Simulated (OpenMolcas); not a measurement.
# [SiH3]− (SMILES [SiH3-]) in OpenMolcas

Wanted: the excited states of [SiH3]−.

The calculation is run with OpenMolcas 26.06.

### Step 1. Starting point

[SiH3]− has 4 atoms, charge -1, and is taken as a singlet. SMILES: `[SiH3-]`. The shape is that of a PBE0-D4/def2-TZVPD optimisation.

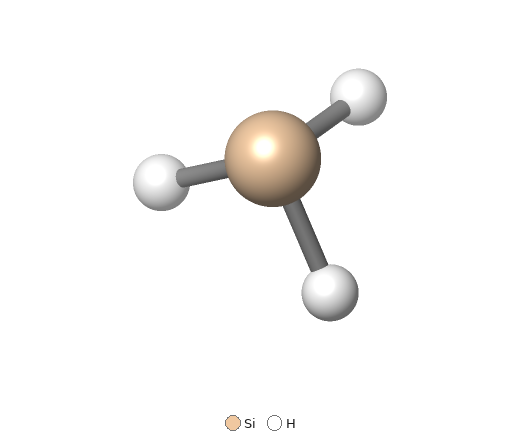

The structure, seen from a chosen angle (silicon light orange, hydrogen white).

### Step 2. The job

Contents of step7.input:

```
&GATEWAY
 COORD
 4
 angstrom
 Si       0.539700      -0.050700      -0.300900
 H        0.426600       0.622300       1.085900
 H       -0.298500      -1.283700       0.106800
 H       -0.667800       0.712200      -0.891800
 BASIS=ANO-R2
 GROUP=NoSym
 RICD

&SEWARD

&RASSCF
 FILEORB=$CurrDir/step2.RasOrb
 SPIN=1
 NACTEL=4 0 0
 INACTIVE=7
 RAS2=86
 CIROOT=6 6 1
 ORBLISTING=Nothing
 ORBAPPEAR=Compact

&CASPT2
 MULTISTATE=all
```

On the command line:

```console
$ export MOLCAS_MEM=1860
$ pymolcas step7.input > step7.log
```

What it wrote:

```text
--- Start Module: gateway ---

                                              &GATEWAY

                       available to each process: 1.9 GB of memory, 1 thread

++    Symmetry information:
      ---------------------

                    Character Table for C1

                             E
                    a        1  x, y, xy, Rz, z, xz, Ry, yz, Rx, I
--

++    Basis set information:
      ----------------------

      Basis set label: SI.ANO-R...5S4P3D1F.

      Electronic valence basis set:
      ------------------
      Associated Effective Charge  14.000000 au
      Associated Actual Charge     14.000000 au
      Nuclear Model: Finite nucleus - Gaussian distribution
        Gaussian exponent, Xi/bohr**(-2):  4.34677E+08

      Shell  nPrim  nBasis  Cartesian Spherical Contaminant
         s      16       5        X
         p      11       4        X
         d       7       3                 X
         f       5       1                 X

      Basis set label: H.ANO-R...3S2P1D.

      Electronic valence basis set:
      ------------------
      Associated Effective Charge   1.000000 au
      Associated Actual Charge      1.000000 au
      Nuclear Model: Finite nucleus - Gaussian distribution
        Gaussian exponent, Xi/bohr**(-2):  2.12482E+09

[... 72 lines left out ...]
                   Integrals are discarded if absolute value <: 1.00E-14
                   Integral cutoff threshold is set to       <: 1.00E-16

            Nuclear Potential Energy             15.08098368 au

      Basis set specifications :
      Symmetry species         a
      Basis functions           81

--- Stop Module: seward /rc=_RC_ALL_IS_WELL_ ---
--- Module seward spent 1 second ---

--- Start Module: rasscf ---

                                              &RASSCF

                       available to each process: 1.9 GB of memory, 1 thread

 ****************** ERROR *******************
 ###############################################################################
 ###    ERROR: Erroneous nr of orbitals.                                     ###
 ###############################################################################
 Inappropriate nr of orbitals. One or more of
 these orbital counts is wrong or too large.
  Negative values.
    All orbitals:  81
          Frozen:   0
        Inactive:   7
          Active:  86
           RAS-1:   0
           RAS-2:  86
           RAS-3:   0
       Secondary: -12
         Deleted:   0
 Basis functions:  81
  Have you used a too small basis set?
 ********************************************
--- Stop Module: rasscf /rc=_RC_INPUT_ERROR_ ---

.####################.
.# User input error #.
.####################.

    Timing: Wall=1.95 User=1.67 System=0.27
```

Wall time 2.1 s (1 thread of Intel Xeon 6975P-C (Granite Rapids), shared host); peak memory 0.083 GiB.

### Step 3. Reading the log

The program broke off before the end.

The telling line is `ERROR: Erroneous nr of orbitals.`. The fault: the active space holds more orbitals than the basis has.
